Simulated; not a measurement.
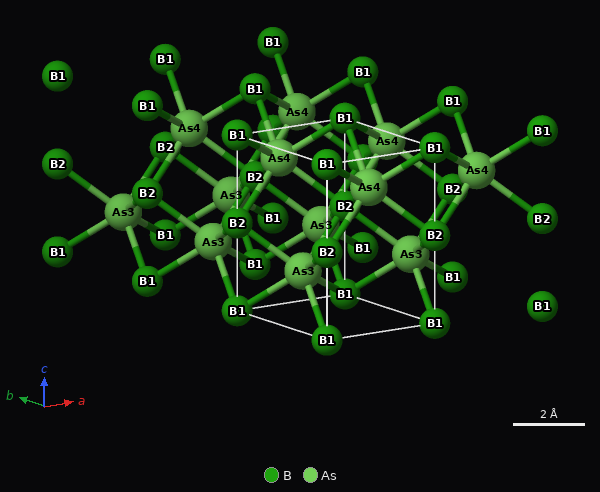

Fig. 1: The input geometry (ball-and-stick view of the cell of the calculation, repeated 2 × 3 × 1, seen at an oblique angle; atoms are numbered from 1 in the order of the input). An atom can appear more than once, as a periodic image. Near neighbours in the periodic cell (some may lie outside the picture): B has 6 As at 2.32 Å; As has 6 B at 2.32 Å.

## Wannier-function calculation of BAs

BAs (P6₃/mmc, 4 atoms in the cell), computed with maximally localised Wannier functions of r2SCAN bands, plane waves, PAW, no spin polarisation.

The structure was built on a prototype by a generator. The geometry comes from this level: r2SCAN. It belongs to a series of runs on one base structure; here: anion p. Figures and captions count atoms from 1; the log counts them from 0 in places.

### Input file
```yaml
crystal:
  lattice:
    - [3.2550128174, 0.0, 0.0]
    - [-1.6275064087, 2.8189237895, 0.0]
    - [0.0, 0.0, 5.4210204988]
  atoms:
    - { symbol: B, position: [0.0, 0.0, 0.0] }
    - { symbol: B, position: [0.0, 0.0, 0.5] }
    - { symbol: As, position: [0.3333333333, 0.6666666667, 0.25] }
    - { symbol: As, position: [0.6666666667, 0.3333333333, 0.75] }
kpoints:
  mp_grid: { grid: [9, 9, 4] }
  band_path:
    path:
      - [[0.0, 0.0, 0.0], [0.5, -7.2892897688e-17, 0.0], [0.3333333333333, 0.3333333333333, 0.0], [0.0, 0.0, 0.0], [0.0, 0.0, 0.5], [0.5, -7.2892897688e-17, 0.5], [0.3333333333333, 0.3333333333333, 0.5], [0.0, 0.0, 0.5]]
      - [[0.5, -7.2892897688e-17, 0.5], [0.5, -7.2892897688e-17, 0.0]]
      - [[0.3333333333333, 0.3333333333333, 0.5], [0.3333333333333, 0.3333333333333, 0.0]]
    npoints: 10
hamiltonian:
  xc: r2scan
scf:
  occupations: { method: fermi_dirac, width: 0.02 }
  n_extra_bands: 6
output:
  forces: false
  stress: false
  eigenvalues: true
  wannier:
    kmesh: [6, 6, 4]
    projections: [{ species: As, l: p, shell: 4 }]
    minimise: true
    write_hr: true
    conv_tol: 1.0e-08
    max_iter: 3000
```

### File wannier.win
```
! dft wannier90 interface
! projections by site (counted from 0) and shell: 2 4P, 3 4P
! states of the run's bands (counted from 1): combinations of 11-21
! their least projectability: 0.5434
num_bands = 6
num_wann  = 6
num_iter  = 2000
conv_tol = 1e-8
conv_window = 5
guiding_centres = true
write_hr = true

begin unit_cell_cart
Ang
       3.2550128173928647                      0.0                      0.0
      -1.6275064086964324        2.818923789506179                      0.0
                      0.0                      0.0             5.4210204988
end unit_cell_cart

begin atoms_frac
B                        0.0                      0.0                      0.0
B                        0.0                      0.0                      0.5
As        0.3333333333333333       0.6666666666666667                     0.25
As        0.6666666666666667       0.3333333333333333                     0.75
end atoms_frac

mp_grid = 6 6 4
```

Machine: 4 threads of Arm Neoverse V1, 24 GiB of memory available, shared host.

Command:
```bash
dft run input.yaml --threads 4 --pin off --max-ram 3686MiB --backend cpu --events-out ev --progress --plain --runs-dir out
```

### What the program printed
```
scf.n_extra_bands = 6 over 18 filled bands (N_el = 36.0): the run solves 24 bands
Engine: dft, aarch64-unknown-linux-gnu
Pseudopotentials: kind: paw
Pseudopotential: B, paw, valence charge 3, recommended cutoff 500 eV (meta_gga), B.paw
Pseudopotential: As, paw, valence charge 15, recommended cutoff 500 eV (meta_gga), As.paw
Functional definition: r2SCAN
  parameter k0 = 0.174
  parameter k1 = 0.065
  parameter a1 = 4.9479
  exchange = r2scan_x(k0 = k0, k1 = k1, a1 = a1)
  correlation = r2scan_c
Crystal: 4 atoms, lattice volume = 49.741 Å³
Basis set: ecut = 500 eV, 1285 PW (Γ), exchange–correlation on 96×96×160 points (64 copies of the dense FFT grid, shifted against one another)
Bands: 24, of which v1, the nominal top of the filled ones, is band 18 counted from 1 (17 counted from 0)
Symmetry: 24 space group operations
Space group: P63/mmc (ITA 194), of the structure as read, at distance tolerance 3.7e-5 Å
k-points: 36 of 324
Non-local potential: B, projectors of the file, l = 0: 2, l = 1: 2, l = 2: 1
Non-local potential: As, projectors of the file, l = 0: 2, l = 1: 2, l = 2: 3, l = 3: 1
PAW form: soft (Blöchl's): semilocal exchange-correlation on the pseudo side does not see the compensation charge
PAW frozen core: B, regenerated for the run's functional (the file was generated under x = pbe(κ = 0.804, μ = 0.2195149727645171), c = pbe(β = 0.06672455060314922))
PAW frozen core: As, regenerated for the run's functional (the file was generated under x = pbe(κ = 0.804, μ = 0.2195149727645171), c = pbe(β = 0.06672455060314922))
PAW one-centre angular grid: B, 302 points (default); XC on 160 Gauss nodes
PAW one-centre angular grid: As, 590 points (default); XC on 160 Gauss nodes
Initial density: superposition of atomic densities (neutral atoms: chi_scale 0, normalization atom), corrected by the library's trained network
Initial wavefunctions: pseudopotential atomic-orbital guess
Functional: x = r2scan, c = r2scan; τ floored in thin density (d = 2e-4 eV/Å³)
SCF iter   1: F=—  HF=-10037.943000 eV  |F-HF|=—  |Δ(HF+E_count)|=         —  Δρ=5.43e-3  dr2=1.71e-2  dr2_τ=7.89e-2  ethr=1.77e-3  ⟨swp⟩=5.9  Hψ=3821  notcnv=0
preconditioner: auto → Resta (q_TF=auto, 2.585 Å⁻¹)  ε∞=4.7  [insulator: Δε(μ)=0.056 eV  Ē_g=11.005 eV  σ=0.020 eV  W_gap=0.61  n_scr=22 (ndim 8)  ℏωp=21.1 eV  f_vac=0.000  D(μ)=1.65/eV (n_scr^D=10)  ε∞_Penn≈4.7]
SCF iter   2: F=—  HF=-10038.014322 eV  |F-HF|=—  |Δ(HF+E_count)|=   7.13e-2  Δρ=2.78e-3  dr2=2.86e-3  dr2_τ=1.15e-4  ethr=4.76e-5  ⟨swp⟩=2.1  Hψ=1967  notcnv=0  defer=55
preconditioner: auto → Kerker (q_TF=auto, 2.585 Å⁻¹)  [metal: Δε(μ)=0.032 eV  Ē_g=10.970 eV  σ=0.020 eV  W_gap=0.37  n_scr=22 (ndim 8)  ℏωp=21.1 eV  f_vac=0.000  D(μ)=1.93/eV (n_scr^D=22)]
SCF iter   3: F=—  HF=-10038.015056 eV  |F-HF|=—  |Δ(HF+E_count)|=   7.34e-4  Δρ=1.59e-3  dr2=1.02e-3  dr2_τ=1.27e-5  ethr=7.95e-6  ⟨swp⟩=2.6  Hψ=1206  notcnv=0  defer=55
SCF iter   4: F=—  HF=-10038.015351 eV  |F-HF|=—  |Δ(HF+E_count)|=   2.95e-4  Δρ=2.99e-4  dr2=6.52e-5  dr2_τ=7.14e-7  ethr=2.83e-6  ⟨swp⟩=2.0  Hψ=1251  notcnv=0  defer=55
SCF iter   5: F=—  HF=-10038.015351 eV  |F-HF|=—  |Δ(HF+E_count)|=   1.21e-7  Δρ=7.17e-5  dr2=2.75e-6  dr2_τ=5.68e-8  ethr=1.81e-7  ⟨swp⟩=2.0  Hψ=1020  notcnv=0  defer=55
SCF iter   6: F=-10038.015352 eV  HF=-10038.015352 eV  |F-HF|=9.57e-8  |Δ(HF+E_count)|=   9.28e-7  Δρ=1.81e-5  dr2=9.52e-8  dr2_τ=2.04e-9  ethr=2.78e-10  ⟨swp⟩=5.4  Hψ=3126  notcnv=0
SCF 1 converged in 6 iterations: F = -10038.015352 eV  dr2 = 9.52e-8
  greatest PAW one-centre occupation: 0.999 electrons in one spin orbital (limit 2), on the As atom at site 3 (counted from 0), in its partial waves of l = 2
NSCF: frozen V_eff on 93 k-points
NSCF: frozen V_eff on 25 k-points
the Wannier pass solved 25 of the 144 points of its mesh, and has the states at the others by symmetry: states obtained by the crystal's operations at points that were solved too leave a residual of 2.52e-13 eV (read by the count's bands and the next), within 5.56e-6 eV
NSCF: frozen V_eff on 25 k-points
the Wannier pass solved 25 of the 144 points of its mesh, and has the states at the others by symmetry: states obtained by the crystal's operations at points that were solved too leave a residual of 2.49e-13 eV (read by the count's bands and the next), within 5.56e-6 eV
SCF converged after 6 iterations
Free energy (F): -10038.015352 eV
Harris-Foulkes:  -10038.015352 eV  (|F-HF|=9.57e-8)
Internal energy: -10038.012624 eV  (E = F + TS)
E sigma→0 (E₀):  -10038.013988 eV
Entropy (-TS):   -0.002729 eV (-0.682 meV/atom)
Fermi energy:    12.591053 eV
--- Per-component energies (eV) ---
  E_band       = -387.726284
  E_kinetic    = 293.850252
  E_local      = -3059.381037  (includes V_loc(G=0)·N_el)
  E_nonlocal   = -1313.766799
  E_hartree    = 1747.260812
  E_xc         = -209.078945
  E_vxc        = -248.938841  (∫ρ·V_xc dr)
  E_paw        = -3856.104554  (= ΣΔE_a)
  E_vpaw       = 433.122112  (= ΣTr[D̂ρ^β])
  E_aug_tail   = -0.000014  (compensation charges beyond the density's cutoff)
  E_vtau       = 12.869569  (kinetic-family band-sum trace: ∫τ·v_τ [+ j·A + Jᵃ·Aᵃ] dr)
  E_ewald      = -3637.840641
  E_core_change = -2.951700  (= ΣΔE_core)
  E_smearing   = -0.002729  (= −TS)
  E_closure    = -0.000000  (closes the sum)
  Σ components = -10038.015352   (vs F -10038.015352, Δ=0.00e0)
--- Band table (eV; the first three rows and the last of 36) ---
  k-point 0: bands = ["-24.2125", "-24.2125", "-24.2105", "-24.2105", "-24.2084", "-24.2084", "-24.2071", "-24.2038", "-24.1992", "-24.1992", "-4.0479", "-0.2622", "2.3491", "11.9178", "11.9178", "12.8349", "14.0547", "14.0547", "15.2710", "15.5115", "15.5115", "16.6827", "18.9644", "18.9644"]
  k-point 1: bands = ["-24.2134", "-24.2134", "-24.2115", "-24.2115", "-24.2065", "-24.2059", "-24.2059", "-24.2042", "-24.1999", "-24.1999", "-3.7463", "-1.4458", "4.1004", "10.5682", "12.1439", "12.1439", "13.5885", "13.5885", "15.9074", "15.9074", "15.9267", "16.6152", "18.1500", "18.1500"]
  k-point 2: bands = ["-24.2131", "-24.2131", "-24.2131", "-24.2131", "-24.2054", "-24.2054", "-24.2022", "-24.2022", "-24.2022", "-24.2022", "-2.8538", "-2.8538", "7.1650", "7.1650", "12.7702", "12.7702", "12.7702", "12.7702", "16.3776", "16.3776", "16.8613", "16.8613", "16.8613", "16.8613"]
  k-point 35: bands = ["-24.2130", "-24.2130", "-24.2106", "-24.2106", "-24.2042", "-24.2042", "-24.2009", "-24.2009", "-24.1917", "-24.1917", "1.3698", "1.3698", "3.6998", "3.6998", "5.6072", "5.6072", "12.5961", "12.5961", "13.1653", "13.1653", "15.1183", "15.1183", "21.9781", "21.9781"]
Wannier search: line search 1 of at most 3000: gauge-dependent spread (as the search counts it) 2.5173358 Å², largest recent change 2.4e-1 Å² and fall left 1.3e-3 Å² against conv_tol 1.0e-8 Å², 0 stops escaped
```

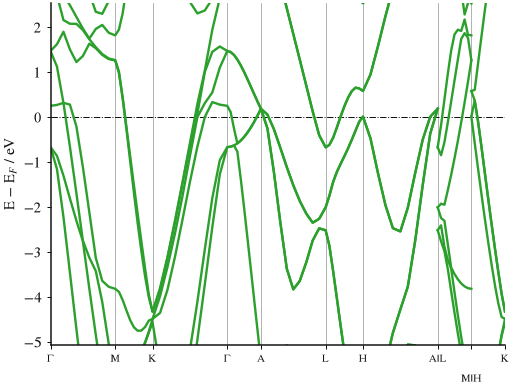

Fig. 2: Band structure along Γ–M–K–Γ–A–L–H–A|L–M|H–K, with energies from the Fermi level. Bands cross the Fermi level: a metal at this level of theory.

### Summary

```json
{"quantity": "outcome", "value": "converged"}
{"quantity": "space group (tolerance 0.01 Å)", "value": "P6₃/mmc (194)"}
{"quantity": "electrons treated", "value": "36"}
{"quantity": "free energy", "value": "−10038.0154 eV"}
{"quantity": "total spread of the Wannier functions", "value": "25.305 Å²"}
{"quantity": "Fermi energy", "value": "12.591 eV"}
{"quantity": "band gap", "value": "none (metallic)"}
{"quantity": "wall time", "value": "5.2 s (CPU time 19 s)"}
{"quantity": "peak memory", "value": "0.43 GiB"}
```
